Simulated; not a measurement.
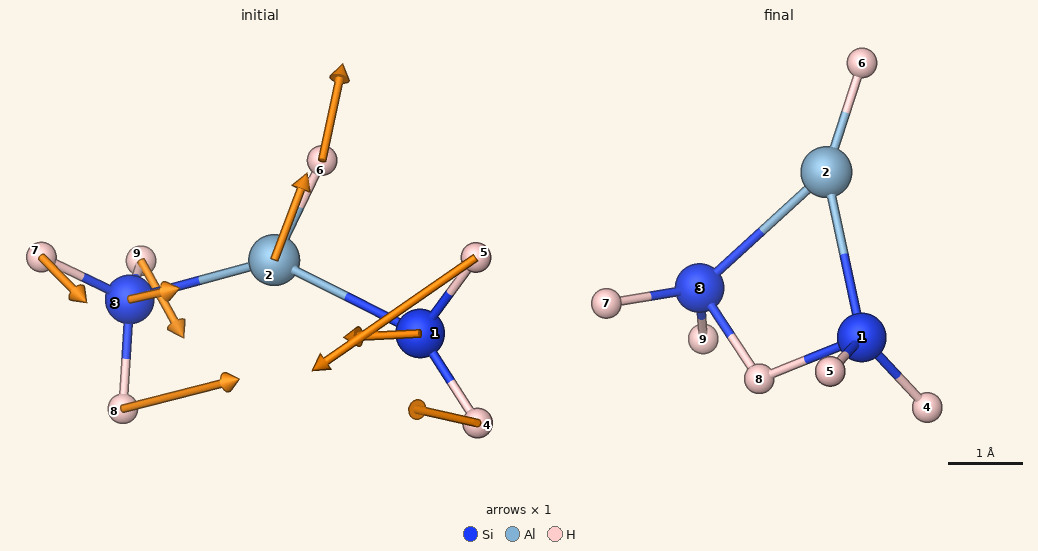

The structure of AlSi2H6 (charge +1) before (left) and after (right) a relaxation, at one scale. The orange arrows give the displacements, at their true length.

A ball-and-stick model, seen at a tilt.

These are results of an electronic-structure code, RKS PBE0-D4/def2-TZVP, not measurements.

Input
```yaml
crystal:
  periodic: [false, false, false]
  atoms:
    - {symbol: Si, position_ang: [-1.538530, 1.300790, -1.518880]}
    - {symbol: Al, position_ang: [0.171760, 0.433340, 0.169390]}
    - {symbol: Si, position_ang: [1.125920, -1.565080, 1.158720]}
    - {symbol: H, position_ang: [-2.650100, 0.978740, -2.448740]}
    - {symbol: H, position_ang: [-1.441270, 2.770550, -1.712340]}
    - {symbol: H, position_ang: [0.431030, 1.981640, 0.358000]}
    - {symbol: H, position_ang: [2.586870, -1.570930, 0.924960]}
    - {symbol: H, position_ang: [0.491370, -2.714370, 0.463700]}
    - {symbol: H, position_ang: [0.822950, -1.614670, 2.605190]}
basis:
  gaussian: {orbitals: def2-TZVP}
total_charge: 1
hamiltonian: {xc: pbe0, dispersion: d4}
relax: {f_tol: 0.005, max_steps: 200}
```

Launched with:
```bash
dft run in.yaml --threads 2 --pin off --events-out ev --progress --plain --max-ram 4352MiB
```

> Describe what moved and what it gained.

After 36 accepted moves (38 points after the start) the energy has fallen by 96.6 kJ/mol. The largest force component goes from 0.68 to 0.0012 eV/Å. The line search rejected the trial steps at points 12, 24 of the run, counted from 0. The atom that moves furthest after the best rigid fit is H5 (2.72 Å). By element the largest moves are H 2.72 Å, Al 1.28 Å, Si 1.19 Å. Near-neighbour distances that change, for instance: Si1–H8 4.917 → 1.679 Å, Si1–Si3 4.742 → 2.780 Å, Si3–H8 1.485 → 1.679 Å, Si1–Al2 2.555 → 2.441 Å. New bonds form: Si1–H8 (4.92 → 1.68 Å). Bond angles that change, for instance: Si1–Al2–Si3 144.4° → 69.4°, Si1–Al2–H6 81.7° → 145.3°, Al2–Si1–H4 147.3° → 122.9°. Among other motions, torsion angles change about Si1–Al2 by about 85°. Cost: 3.1 min on 2 threads of Intel Xeon Platinum 8259CL @ 2.50GHz, on a shared host.
